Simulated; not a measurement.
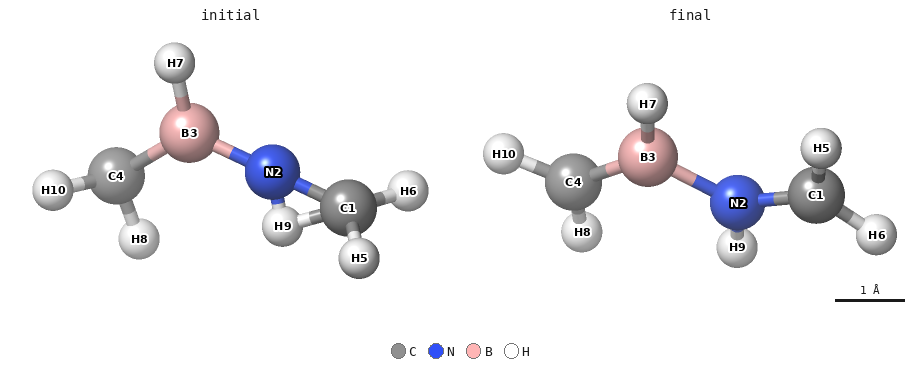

The structure of C2H6BN before (left) and after (right) a relaxation, at one scale.

A ball-and-stick model, seen from a free direction.



These are results of RKS PBE-D4/def2-SVP, not measurements.

Input file:
```yaml
crystal:
  periodic: [false, false, false]
  atoms:
    - {symbol: C, position_ang: [-0.868170, 0.621764, 1.800051]}
    - {symbol: N, position_ang: [-0.454275, 0.530092, 0.634650]}
    - {symbol: B, position_ang: [-0.002951, 0.429165, -0.643134]}
    - {symbol: C, position_ang: [0.771429, -0.839227, -1.160065]}
    - {symbol: H, position_ang: [-1.867364, 0.274860, 2.083156]}
    - {symbol: H, position_ang: [-0.252862, 1.055327, 2.595209]}
    - {symbol: H, position_ang: [-0.230012, 1.366984, -1.359379]}
    - {symbol: H, position_ang: [0.911708, -1.609655, -0.399937]}
    - {symbol: H, position_ang: [-0.562754, -0.125826, 1.113443]}
    - {symbol: H, position_ang: [0.237900, -1.282203, -2.007413]}
basis:
  gaussian: {orbitals: def2-SVP}
hamiltonian: {xc: pbe, dispersion: d4}
relax: {f_tol: 0.03, max_steps: 250}
```

Run as
```bash
dft run in.yaml --threads 2 --pin off --events-out ev --progress --plain --max-ram 4352MiB
```

### Summarise the run.

After 16 geometry steps the energy has fallen by 786.3 kJ/mol. The largest force component goes from 23 to 0.0032 eV/Å. The largest move after the best rigid fit is that of H5, 1.62 Å. By element the largest moves are H 1.62 Å, N 0.54 Å, B 0.39 Å, C 0.25 Å. Near-neighbour distances that change, for instance: C1–H9 1.060 → 1.981 Å, N2–H9 0.819 → 1.031 Å, N2–B3 1.359 → 1.491 Å, B3–C4 1.573 → 1.463 Å. Bonds break, among them: C1–H9 (1.06 → 1.98 Å). Bond angles that change, for instance: C1–N2–H9 57.7° → 115.1°, C1–N2–B3 179.9° → 130.7°, B3–C4–H10 109.9° → 123.6°.

Cost: the run behind this (10 atoms in its input) took 25 s of wall time on 2 threads of Arm Neoverse V2. The host was shared, so the time is rough. The program was a development build.
